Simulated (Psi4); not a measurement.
# BGeNH6 (SMILES B[NH][GeH3]): CAM-B3LYP/6-31G(d) (spherical functions)

What is the energy change on altering one bond length of BGeNH6 at CAM-B3LYP/6-31G* (spherical functions)? 

Program for the calculation: Psi4 1.11.

## Step 1: The molecule

BGeNH6 has 9 atoms, charge 0, and is taken as a singlet. As SMILES, `B[NH][GeH3]`. The coordinates come from a PBE0-D4/def2-TZVP relaxation.

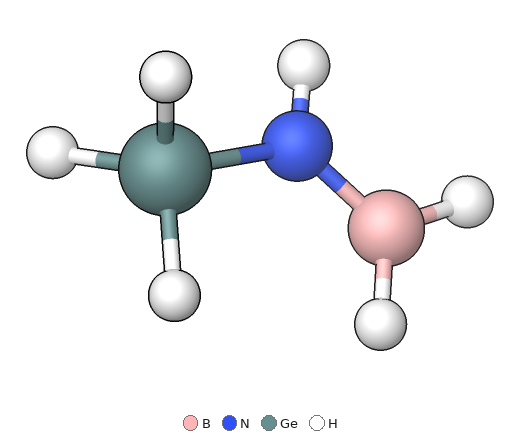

Viewed from a chosen angle; boron pink, nitrogen blue, germanium teal, hydrogen white.

## Step 2: Energy and gradient at CAM-B3LYP/6-31G(d) (spherical functions)

Contents of bgeh6n.xyz:

```xyz
9
BGeH6N
B     -0.874000     0.629500    -1.162900
N     -0.023300     0.687100    -0.062700
Ge     0.665200    -0.761400     0.866600
H     -1.217900    -0.440700    -1.581000
H     -1.249100     1.647000    -1.674800
H      0.253900     1.598400     0.272500
H      2.201600    -0.714800     0.804900
H      0.114900    -2.015200     0.184600
H      0.217300    -0.676000     2.335700
```

Contents of run.py:

```python
import psi4

psi4.set_memory(2200000000)
psi4.set_num_threads(1)
psi4.core.set_output_file('bgeh6n.out', False)

with open('bgeh6n.xyz') as f:
    atoms = ''.join(f.readlines()[2:])
m = psi4.geometry('0 1\n' + atoms + 'symmetry c1\nno_reorient\nno_com')

psi4.set_options({
    'basis': '6-31G*',
    'puream': True,
    'e_convergence': 1e-09,
    'd_convergence': 1e-08,
    'scf_type': 'pk',
    'dft_radial_points': 99,
    'dft_spherical_points': 590,
})

energy_value, wavefunction = psi4.gradient("cam-b3lyp", return_wfn=True)
psi4.oeprop(wavefunction, "WIBERG_LOWDIN_INDICES", "MAYER_INDICES", "QUADRUPOLE")
print('gradient / Eh bohr^-1')
print(energy_value.np.round(6))
print(f'energy = {wavefunction.energy():.10f} Eh')
for k, v in sorted(psi4.core.scalar_variables().items()):
    print(f'{k:45s} {v:18.10f}')
```

The run is started by

```console
$ python run.py
```

bgeh6n.out:

```text
gradient() will perform analytic gradient computation.

   => Loading Basis Set <=

    Name: 6-31G*
    Role: ORBITAL
    Keyword: BASIS

         ---------------------------------------------------------
                                   SCF
                              RKS Reference
                        1 Threads,   2098 MiB Core
         ---------------------------------------------------------

  ==> Geometry <==

    Molecular point group: c1
    Full point group: C1

    Geometry (in Angstrom), charge = 0, multiplicity = 1:

       Center              X                  Y                   Z               Mass
    ------------   -----------------  -----------------  -----------------  -----------------
         B           -0.874000000000     0.629500000000    -1.162900000000    11.009305360000
         N           -0.023300000000     0.687100000000    -0.062700000000    14.003074004430
         GE           0.665200000000    -0.761400000000     0.866600000000    73.921177761000
[... 5 lines of this table left out ...]
         H            0.217300000000    -0.676000000000     2.335700000000     1.007825032230

  Running in c1 symmetry.

  Rotational constants: A =      1.07109  B =      0.09207  C =      0.08757 [cm^-1]
  Rotational constants: A =  32110.48416  B =   2760.08734  C =   2625.36899 [MHz]
  Nuclear repulsion =  177.534512165479441

  Charge       = 0
  Multiplicity = 1
  Electrons    = 50
  Nalpha       = 25
  Nbeta        = 25

  ==> Algorithm <==

  SCF Algorithm Type is PK.
  DIIS enabled.
  MOM disabled.
  Fractional occupation disabled.
  Guess Type is SAD.
  Energy threshold   = 1.00e-09
  Density threshold  = 1.00e-08
  Integral threshold = 1.00e-12

  ==> Primary Basis <==

  Basis Set: 6-31G*
    Blend: 6-31G*
    Number of shells: 36
    Number of basis functions: 72
    Number of Cartesian functions: 77
    Spherical Harmonics?: true
    Max angular momentum: 2

  ==> DFT Potential <==

   => LibXC <=

    Version 7.1.2

   => Composite Functional: CAM-B3LYP <=

    CAM-B3LYP Hyb-GGA Exchange-Correlation Functional

    Deriv               =              1
    GGA                 =           TRUE
    Meta                =          FALSE

    Exchange Hybrid     =           TRUE
    MP2 Hybrid          =          FALSE

   => Exchange Functionals <=

    0.3500         Becke 88 [omega = 0.3300]
    0.4600   Short-range recipe for B88 functional - erf [omega = 0.3300]

   => Exact (HF) Exchange <=

    0.4600            HF,LR [omega = 0.3300]
    0.1900               HF

   => Correlation Functionals <=

    0.1900   Vosko, Wilk & Nusair (VWN5)
    0.8100   Lee, Yang & Parr

   => LibXC Density Thresholds  <==

    XC_HYB_GGA_XC_CAM_B3LYP:  1.00E-14

   => Molecular Quadrature <=

    Radial Scheme          =       TREUTLER
    Pruning Scheme         =           NONE
    Nuclear Scheme         =       TREUTLER

    Blocking Scheme        =         OCTREE
    BS radius alpha        =              1
    Pruning alpha          =              1
    Radial Points          =             99
    Spherical Points       =            590
    Total Points           =         499167
    Total Blocks           =           3520
    Max Points             =            256
    Max Functions          =             71
    Weights Tolerance      =       1.00E-15

  ==> Integral Setup <==

  Using in-core PK algorithm.
   Calculation information:
      Number of atoms:                   9
      Number of AO shells:              36
      Number of primitives:             97
      Number of atomic orbitals:        77
      Number of basis functions:        72

      Integral cutoff                 1.00e-12
      Number of threads:                 1

  Performing in-core PK
  Using 10363518 doubles for integral storage.
  We computed 208647 shell quartets total.
  Whereas there are 222111 unique shell quartets.

  Computing range-separated integrals for PK
  We computed 208647 wK shell quartets total.
  Whereas there are 222111 wK unique shell quartets.

  ==> DiskJK: Disk-Based J/K Matrices <==

    J tasked:                  Yes
    K tasked:                  Yes
    wK tasked:                 Yes
    Omega:               3.300E-01
    Memory [MiB]:              749
    Schwarz Cutoff:          1E-12

  Cached 100.0% of DFT collocation blocks in 0.805 [GiB].

  Minimum eigenvalue in the overlap matrix is 1.3723589298E-02.
  Reciprocal condition number of the overlap matrix is 2.8985879597E-03.
    Using symmetric orthogonalization.

  ==> Pre-Iterations <==

  SCF Guess: Superposition of Atomic Densities via on-the-fly atomic UHF (no occupation information).

   -------------------------
    Irrep   Nso     Nmo
   -------------------------
     A         72      72
   -------------------------
    Total      72      72
   -------------------------

  ==> Iterations <==

                        Total Energy        Delta E     RMS |[F,P]|

   @RKS iter SAD: -2156.21150020930372   -2.15621e+03   0.00000e+00
   @RKS iter   1: -2158.58790834368710   -2.37641e+00   3.72027e-02 ADIIS/DIIS
   @RKS iter   2: -2157.42795099299337    1.15996e+00   5.67239e-02 ADIIS/DIIS
   @RKS iter   3: -2160.00974119348302   -2.58179e+00   2.54595e-03 ADIIS/DIIS
   @RKS iter   4: -2160.01665540393878   -6.91421e-03   6.22911e-04 ADIIS/DIIS
   @RKS iter   5: -2160.01756451718848   -9.09113e-04   1.70513e-04 ADIIS/DIIS
   @RKS iter   6: -2160.01763251360035   -6.79964e-05   5.41351e-05 DIIS
   @RKS iter   7: -2160.01764112852425   -8.61492e-06   5.35815e-06 DIIS
   @RKS iter   8: -2160.01764122400527   -9.54810e-08   8.95054e-07 DIIS
   @RKS iter   9: -2160.01764122785835   -3.85307e-09   2.29924e-07 DIIS
   @RKS iter  10: -2160.01764122803388   -1.75532e-10   2.71113e-08 DIIS
   @RKS iter  11: -2160.01764122803479   -9.09495e-13   3.88976e-09 DIIS
  Energy and wave function converged.

  ==> Post-Iterations <==

   Electrons on quadrature grid:
      Ntotal   =   49.9999988103 ; deviation = -1.190e-06

    Orbital Energies [Eh]
    ---------------------

    Doubly Occupied:

       1A   -398.810854     2A    -49.883566     3A    -44.409065
       4A    -44.408761     5A    -44.408733     6A    -14.395929
       7A     -6.798415     8A     -6.325102     9A     -4.498037
[... 4 lines of this table left out ...]
      22A     -0.427382    23A     -0.410480    24A     -0.364567
      25A     -0.346981

    Virtual:

      26A      0.056438    27A      0.071144    28A      0.108657
      29A      0.123443    30A      0.124051    31A      0.155347
      32A      0.201830    33A      0.222394    34A      0.225559
[... 12 lines of this table left out ...]
      71A      3.500749    72A      3.534814

    Final Occupation by Irrep:
              A
    DOCC [    25 ]
    NA   [    25 ]
    NB   [    25 ]

  @RKS Final Energy: -2160.01764122803479

   => Energetics <=

    Nuclear Repulsion Energy =            177.5345121654794411
    One-Electron Energy =               -3357.9070290078052494
    Two-Electron Energy =                1091.5497431193250577
    DFT Exchange-Correlation Energy =     -71.1948675050341109
    Empirical Dispersion Energy =           0.0000000000000000
    VV10 Nonlocal Energy =                  0.0000000000000000
    Total Energy =                      -2160.0176412280347904

Computation Completed

Properties will be evaluated at   0.000000,   0.000000,   0.000000 [a0]

Properties computed using the SCF density matrix

 Multipole Moments:

 ------------------------------------------------------------------------------------
     Multipole            Electronic (a.u.)      Nuclear  (a.u.)        Total (a.u.)
 ------------------------------------------------------------------------------------

 L = 1.  Multiply by 2.5417464519 to convert [e a0] to [Debye]
 Dipole X            :        -31.8211616           32.2651839            0.4440223
 Dipole Y            :         32.1976929          -32.1421627            0.0555302
 Dipole Z            :        -40.6593936           41.2332571            0.5738635
 Magnitude           :                                                    0.7277079

 ------------------------------------------------------------------------------------

	total time  =         12 seconds =       0.20 minutes

         ------------------------------------------------------------
                                   SCF GRAD
         ------------------------------------------------------------

  ==> Geometry <==

    Molecular point group: c1
    Full point group: C1

    Geometry (in Angstrom), charge = 0, multiplicity = 1:

       Center              X                  Y                   Z               Mass
    ------------   -----------------  -----------------  -----------------  -----------------
         B           -0.874000000000     0.629500000000    -1.162900000000    11.009305360000
         N           -0.023300000000     0.687100000000    -0.062700000000    14.003074004430
         GE           0.665200000000    -0.761400000000     0.866600000000    73.921177761000
[... 5 lines of this table left out ...]
         H            0.217300000000    -0.676000000000     2.335700000000     1.007825032230

  Nuclear repulsion =  177.534512165479441

  ==> Basis Set <==

  Basis Set: 6-31G*
    Blend: 6-31G*
    Number of shells: 36
    Number of basis functions: 72
    Number of Cartesian functions: 77
    Spherical Harmonics?: true
    Max angular momentum: 2

  ==> DirectJKGrad: Integral-Direct SCF Gradients <==

    Gradient:                    1
    J tasked:                  Yes
    K tasked:                  Yes
    wK tasked:                 Yes
    Omega:               3.300E-01
    Integrals threads:           1
    Schwarz Cutoff:          1E-12

  ==> DFT Potential <==

   => LibXC <=

    Version 7.1.2

   => Composite Functional: CAM-B3LYP <=

    CAM-B3LYP Hyb-GGA Exchange-Correlation Functional

    Deriv               =              1
    GGA                 =           TRUE
    Meta                =          FALSE

    Exchange Hybrid     =           TRUE
    MP2 Hybrid          =          FALSE

   => Exchange Functionals <=

    0.3500         Becke 88 [omega = 0.3300]
    0.4600   Short-range recipe for B88 functional - erf [omega = 0.3300]

   => Exact (HF) Exchange <=

    0.4600            HF,LR [omega = 0.3300]
    0.1900               HF

   => Correlation Functionals <=

    0.1900   Vosko, Wilk & Nusair (VWN5)
    0.8100   Lee, Yang & Parr

   => LibXC Density Thresholds  <==

    XC_HYB_GGA_XC_CAM_B3LYP:  1.00E-14

   => Molecular Quadrature <=

    Radial Scheme          =       TREUTLER
    Pruning Scheme         =           NONE
    Nuclear Scheme         =       TREUTLER

    Blocking Scheme        =         OCTREE
    BS radius alpha        =              1
    Pruning alpha          =              1
    Radial Points          =             99
    Spherical Points       =            590
    Total Points           =         499167
    Total Blocks           =           3520
    Max Points             =            256
    Max Functions          =             71
    Weights Tolerance      =       1.00E-15

  -Total Gradient:
     Atom            X                  Y                   Z
    ------   -----------------  -----------------  -----------------
       1        0.002095073256     0.000442085948     0.002718975017
       2        0.000215223161     0.001494398547     0.000244724310
       3       -0.000422656905     0.000037747493    -0.000471794486
[... 5 lines of this table left out ...]
       9        0.000173972918     0.000288345667    -0.001002252801

	total time  =          6 seconds =       0.10 minutes

Properties will be evaluated at   0.000000,   0.000000,   0.000000 [a0]
OEProp: No title given, name of density matrix used for the following properties is 'SCF density'

 Multipole Moments:

 ------------------------------------------------------------------------------------
     Multipole            Electronic (a.u.)      Nuclear  (a.u.)        Total (a.u.)
 ------------------------------------------------------------------------------------

 L = 1.  Multiply by 2.5417464519 to convert [e a0] to [Debye]
 Dipole X            :        -31.8211616           32.2651839            0.4440223
 Dipole Y            :         32.1976929          -32.1421627            0.0555302
 Dipole Z            :        -40.6593936           41.2332571            0.5738635
 Magnitude           :                                                    0.7277079

 L = 2.  Multiply by 1.3450342976 to convert [e a0^2] to [Debye ang]
 Quadrupole XX       :       -117.6491495           92.8418069          -24.8073426
 Quadrupole XY       :         79.5971380          -79.0537204            0.5434176
 Quadrupole XZ       :       -107.4923711          106.8691143           -0.6232568
[... 5 lines of this table left out ...]
 Traceless ZZ        :        -29.9622143           28.9828468           -0.9793675

 ------------------------------------------------------------------------------------

  Mayer Bond Indices:

  Irrep: 1 Size: 9 x 9

                 1                   2                   3                   4                   5

    1     0.00000000000000     1.39338597506836     0.04382347240956     0.96681469836896     0.97637766829511
    2     1.39338597506836     0.00000000000000     0.98875854714129    -0.00553874586464    -0.00871066435160
    3     0.04382347240956     0.98875854714129     0.00000000000000     0.01778565647956     0.00983714839828
[... 5 lines of this table left out ...]
    9     0.00735915241759     0.01134603294576     0.93847412630001     0.00014586100119     0.00070033899155

                 6                   7                   8                   9

    1    -0.00413634642869     0.00735405907735    -0.00217711394705     0.00735915241759
    2     0.83667438028283     0.01133941003337     0.00492490593685     0.01134603294576
    3     0.00456656625249     0.93850425305344     0.96069333149492     0.93847412630001
[... 5 lines of this table left out ...]
    9     0.00007596612729     0.01314166146341     0.00916338425638     0.00000000000000

  Atomic Valences:

 #  #
 Irrep: 1
      1:    3.388801565261184
      2:    3.232179841192226
      3:    3.902443101529549
      4:    0.980988846383092
      5:    0.971870660409929
      6:    0.848607484120138
      7:    0.980418260301246
      8:    0.987225374768856
      9:    0.980406523503173

  Wiberg Bond Indices using Orthogonal Lowdin Orbitals:

  Irrep: 1 Size: 9 x 9

                 1                   2                   3                   4                   5

    1     0.00000000000000     1.66122311302501     0.11299929500009     0.94263660022720     0.95974580528049
    2     1.66122311302501     0.00000000000000     1.09822707125301     0.02614594775824     0.02465617687949
    3     0.11299929500009     1.09822707125301     0.00000000000000     0.02463165077328     0.01740174837327
[... 5 lines of this table left out ...]
    9     0.00932639778385     0.01742500683254     0.96812318703620     0.00048730298581     0.00042254578144

                 6                   7                   8                   9

    1     0.03354448831406     0.00932301313895     0.00479765754836     0.00932639778385
    2     0.86191530158960     0.01742011802612     0.01201940630729     0.01742500683254
    3     0.03177830202596     0.96813067339540     0.97451428608864     0.96812318703620
[... 5 lines of this table left out ...]
    9     0.00021492357019     0.00887100701490     0.00697068961950     0.00000000000000

  Atomic Valences:

 #  #
 Irrep: 1
      1:    3.733596370318001
      2:    3.719032141671293
      3:    4.195806213945837
      4:    1.015725890468073
      5:    1.015634227160536
      6:    0.948122480675456
      7:    1.011838977001872
      8:    1.011382940797084
      9:    1.011841060624423
```

On the terminal:

```text
gradient / Eh bohr^-1
[[ 2.095e-03  4.420e-04  2.719e-03]
 [ 2.150e-04  1.494e-03  2.450e-04]
 [-4.230e-04  3.800e-05 -4.720e-04]
 [-7.000e-05 -7.980e-04 -8.600e-05]
 [-1.670e-04  3.410e-04 -2.230e-04]
 [-9.920e-04 -2.886e-03 -1.225e-03]
 [-9.730e-04  3.050e-04 -1.000e-04]
 [ 1.450e-04  7.710e-04  1.510e-04]
 [ 1.740e-04  2.880e-04 -1.002e-03]]
energy = -2160.0176412280 Eh
CURRENT ENERGY                                  -2160.0176412280
CURRENT REFERENCE ENERGY                        -2160.0176412280
DD SOLVATION ENERGY                                 0.0000000000
DFT FUNCTIONAL TOTAL ENERGY                     -2160.0176412280
DFT TOTAL ENERGY                                -2160.0176412280
DFT VV10 ENERGY                                     0.0000000000
DFT XC ENERGY                                     -71.1948675050
GRID ELECTRONS ALPHA                               24.9999994051
GRID ELECTRONS BETA                                24.9999994051
GRID ELECTRONS TOTAL                               49.9999988103
NUCLEAR REPULSION ENERGY                          177.5345121655
ONE-ELECTRON ENERGY                             -3357.9070290078
PCM POLARIZATION ENERGY                             0.0000000000
PE ENERGY                                           0.0000000000
SCF ITERATION ENERGY                            -2160.0176412280
SCF ITERATIONS                                     11.0000000000
SCF TOTAL ENERGY                                -2160.0176412280
TWO-ELECTRON ENERGY                              1091.5497431193
XC GRID RADIAL POINTS                              99.0000000000
XC GRID SPHERICAL POINTS                          590.0000000000
XC GRID TOTAL POINTS                           499167.0000000000
```

Run time: 20 s. Hardware: 1 thread of Intel Xeon 6975P-C (Granite Rapids), shared host; peak memory 1.2 GiB.

[end of part 1 of 2]
